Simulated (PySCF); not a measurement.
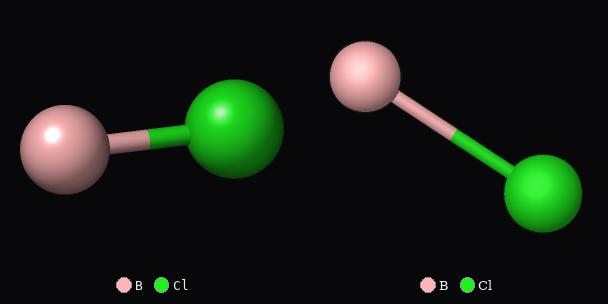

(Drawn from a calculation with PySCF.)

The same structure drawn twice, from different directions.

What does the picture show?

Formula BCl. As SMILES it reads `[B]Cl`. This geometry has C∞v symmetry.

The PBE0-D3(BJ)/def2-SVP geometry optimisation behind this (2 atoms in its input) took 1.5 s (wall time) on one thread (processor not recorded).
